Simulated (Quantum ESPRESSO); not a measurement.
# Energy and gap at +3 % biaxial strain: 1T-CaCl2, 1 layer

**Set-up.** Quantum ESPRESSO 7.5 driven by ASE, PBE, GBRV ultrasoft, ESM (bc1); atomic heights clamped; cell area 14.752 Å² at zero strain.

```
strain (%)  energy (meV a cell)  gap on the mesh (eV)
        −3                45.43                 5.833
      −1.5                11.05                 5.822
         0                 0.00                 5.802
      +1.5                 9.89                 5.773
```

To predict: What are energy and gap at +3 %, and how stiff is the sheet?

**Fit.** About zero, E'' = (11.05 + 9.89 − 2 × 0.00)/1.5² = 9.31 meV per %² and E' = (9.89 − 11.05)/3 = −0.39 meV per %. With E = A K ε², where K = (C11 + C22)/2 + C12 (C11 + C12 for a hexagonal sheet), K = 9.31 × 10/(2 × 14.752) × 16.02 = 51 N/m. The parabola gives E(+3 %) = 0.00 + 3 × (−0.39) + 4.5 × 9.31 = 40.7 meV. Continuing the last slope, the gap is 2 × 5.773 − 5.802 = 5.744 eV.

**Check.** E = 38.5 meV and the gap 5.735 eV. The parabola misses by +2.2 meV, too high, since bonds soften under tension. The gap's line misses by +0.009 eV.

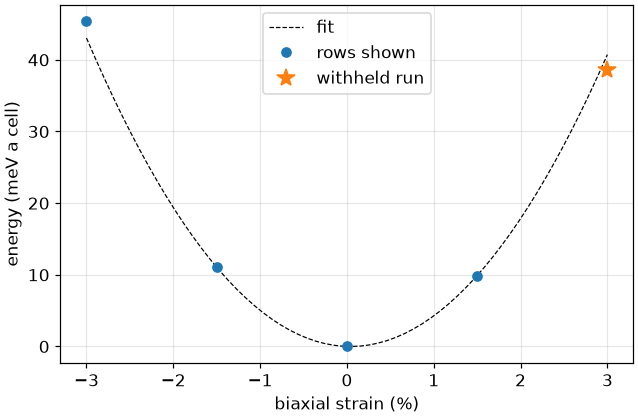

The rows shown, the fit and the withheld run.

**Limits.** Clamped heights stiffen sheets with several planes. Semilocal gap, no spin-orbit coupling.

The run (Quantum ESPRESSO, whole script of 5 runs, PBE, CaCl2, k-mesh 12×12×1, cutoff 40 Ry) took 7.1 min on 2 MPI ranks of Arm Neoverse V1, shared host.

[Logs are printed without paths, hosts, clocks, repeated set-up lines and the standing remarks that a program may print on its own settings, such as how far it seeks lower states.]
